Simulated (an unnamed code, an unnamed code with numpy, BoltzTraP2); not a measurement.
# KCuH2 (invented, alpha-NaFeO2 type): Seebeck coefficient, 300 K against p-type doping, fitted and tested on a withheld row

System: KCuH2 (invented, alpha-NaFeO2 type), 1 K, 1 Cu and 2 H in the cell, space group R-3m. Cell as run: a = 5.955, b = 5.955, c = 5.955 Å, angles 30.9, 30.9, 30.9°, 4 atoms. From the study “KCuH2 (invented, alpha-NaFeO2 type): band edges, effective masses and transport”.

Method: DFT PBE, scalar-relativistic, plane waves, PAW (unnamed code). Settings shared by all rows: cutoff 420 eV. Semilocal functionals usually give gaps that are too small, and light masses that are too light along with them. The structure was built on a prototype and is not known to exist; its stability against other structures was not tested.

Boltzmann transport in rigid bands with a constant relaxation time, without phonon drag. Mean of the diagonal.

The table, with one value held back:

```csv
p-type doping (cm⁻³),"Seebeck coefficient, 300 K (μV/K)"
1.000e17,866.3
1.000e18,?
3.000e18,573.3
1.000e19,470.0
3.000e19,376.3
1.000e20,276.3
3.000e20,191.4
1.000e21,116.2
```

What Seebeck coefficient, 300 K should the row at p-type doping = 1.000e18 cm⁻³ hold? Fit a suitable law to the other rows.

**Law.** For a non-degenerate semiconductor the Seebeck coefficient moves by (k/e) ln 10 = 198 μV/K for each decade of carriers, a straight line in log10 n. Only rows with |S| over 200 μV/K (a picked bound, near the onset of degeneracy) and past any maximum of |S| are used. In symbols, S = c0 + c1 log10 n, with Seebeck coefficient, 300 K in μV/K.

**Fit.** Least squares on 5 rows: the means are 18.7908 for log10 n and 512.44 for the value; the sums about the means are Sxx = 5.28223 and Sxy = -1040.63. So c1 = Sxy/Sxx = -197.005 and c0 = 512.44 − c1 × 18.7908 = 4214.33.

```
p-type doping (cm⁻³)  log10 n  computed     fit  computed − fit
            1.000e17       17     866.3  865.24            1.06
            3.000e18   18.477     573.3  574.27           -0.97
            1.000e19       19     470.0  471.24           -1.24
            3.000e19   19.477     376.3  377.26           -0.96
            1.000e20       20     276.3  274.23            2.07
```

The slope is -197 μV/K a decade, 99 % of the non-degenerate 198.

**Prediction.** At p-type doping = 1.000e18 cm⁻³, log10 n = 18, so the law predicts 668.24 μV/K. The computed value is 667.9 μV/K, 0.34 below the prediction (0.1 % of it). The row lies between fitted rows, so this is an interpolation. The miss is smaller than the rms residual of the fit, 1.33.

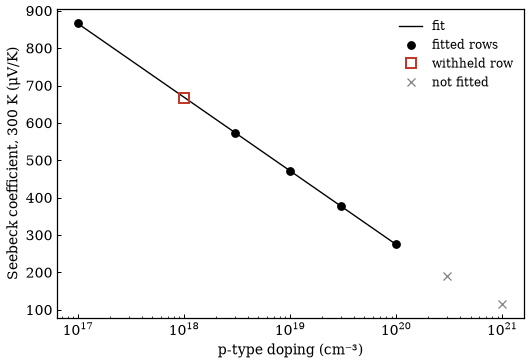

The rows, the fitted law and the withheld row.

Wall times in the study that this comes from, which may hold more runs than are used here (unnamed code, PBE, KCuH2, 4 atoms, cutoff 420 eV), all on 2 threads of Intel Xeon Platinum 8259CL at 2.50GHz (Skylake/Cascade Lake), shared host:

| run | k-mesh | dense mesh | runs | wall time |
| --- | --- | --- | --- | --- |
| SCF | 6×6×6 | – | 1 | 5 s |
| cell relaxation | 6×6×6 | – | 1 | 7.3 s |
| cell relaxation | 12×12×12 | – | 2 | 9.7 to 25 s each |
| SCF, dense-mesh levels and bands, from a saved state | 12×12×12 | 18×18×18 | 1 | 13 s |
| SCF and states at listed k-points, from a saved state | 12×12×12 | – | 3 | 5.7 to 7.9 s each |

[Launcher and loader lines and one remark on files are left out of these logs.]

[Logs are printed without paths, hosts, clocks, repeated set-up lines and the standing remarks that a program may print on its own settings, such as how far it seeks lower states.]

[Hosts, paths, dates, database ids (printed as entryN), source tags and the programs' standing remarks are cut or masked in the printed files.]
